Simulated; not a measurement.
# Anchor groups on (GeH2)3 between Au (111), adatom

How much does the anchor group change the conductance?

Set-up. Plane waves with PAW datasets, PBE, no spin-orbit coupling. The bridge and the tips are relaxed, the rest of the electrodes held; T(E) comes from matching to semi-infinite leads, and G is the program's own average at 300 K. Faces are 3×3 cells of 47 to 74 metal atoms in all. The error column is the largest term of the program's estimate.

The runs side by side:

| ends | G (G₀) | error term of G (%) |
| --- | --- | --- |
| isocyanide ends | 4.6e-4 | 94 |
| nitrile ends | 0.003 | 71 |
| amine ends | 0.022 | 58 |
| methyl sulfide ends | 0.028 | 46 |
| bound directly to the metal | 0.52 | 17 |

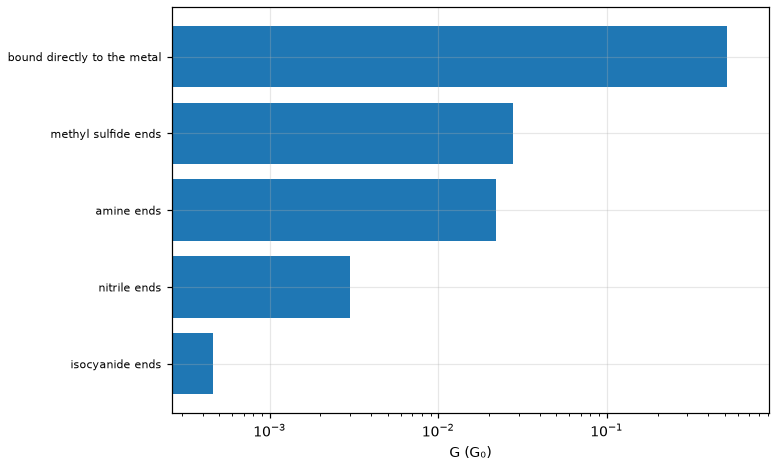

Conductance, on a logarithmic axis.

**Reading.** The conductance runs from 4.6e-4 G₀ (isocyanide ends) to 0.52 G₀ (bound directly to the metal), 3.1 decades.

Caveats: One built geometry a row, whose anchor torsions and contact lengths can move G severalfold; rows with an error term over 50 % are rough, and junctions over 400 %, saturated chains with a gauche kink, phenylene ethynylenes twisted by over 30°, acetylide ends, chain electrodes and runs without the program's own G are left out. Semilocal functionals put frontier levels too near the Fermi level, so values are too high as a rule, most of all where a resonance reaches the Fermi level. No row is spin-polarised. Runs on some systems are kept out of this data set and are not in the table, so it may lack members of the series.

Measured cost of this study's runs, whether or not they are used above (SCF, transmission and DOS, PBE, k-mesh 4×4×1, cutoff 420 eV), all on 1 × NVIDIA GB200 (shared by up to 2 runs) with 16 threads of Arm Neoverse V2, shared host:

| formula | atoms | wall time |
| --- | --- | --- |
| Ge3H6Au74C2N2 | 87 | 8.4 min |
| Ge3H6Au47C2N2 | 60 | 3.9 min |
| Ge3H10Au74N2 | 89 | 3.2 min |
| Ge3H12Au74C2S2 | 93 | 3.6 min |
| Ge3H6Au74 | 83 | 3.5 min |
